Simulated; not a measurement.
# Layer-resolved density of states of BiCl₃ bilayer

The density of states of BiCl₃ bilayer, projected onto the atoms of each layer (PBE-D3(BJ), 12 × 12 k-points in the plane). Symbols along the top name the layers, the dashed line is the valence edge. The brightest or darkest 1 % of values share one colour.

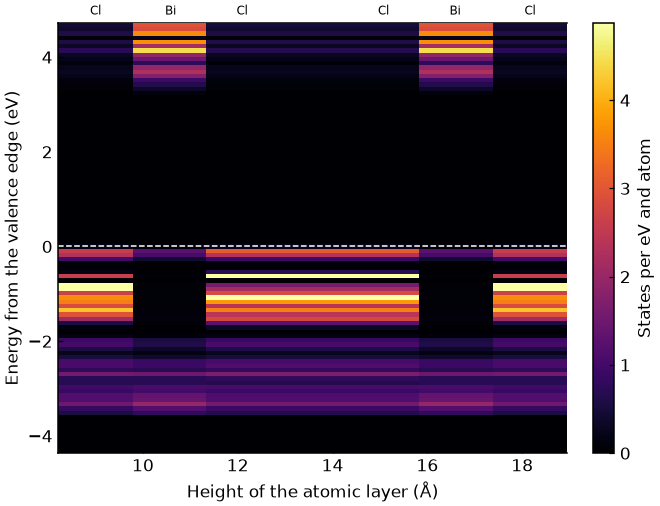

On this mesh of k-points the gap is 3.24 eV, and no layer has states in it. In the top 1 eV of the valence band the Cl layers at 9.0 and 18.2 Å have the most states per atom (1.93 per eV), in the lowest 1 eV of the conduction band the Bi layers at 10.6 and 16.6 Å (1.56). Only some of the empty bands were computed, so the map stops below the last of them and may lack states near its top. Spin–orbit coupling is left out. The sheet is a model: the run doesn't tell whether it can be made.

Run time: 3.6 min on 4 threads of Arm Neoverse V1, shared host (SCF, bands and DOS, PBE-D3(BJ), BiCl3, 16 atoms, k-mesh 12×12×1, cutoff 420 eV).
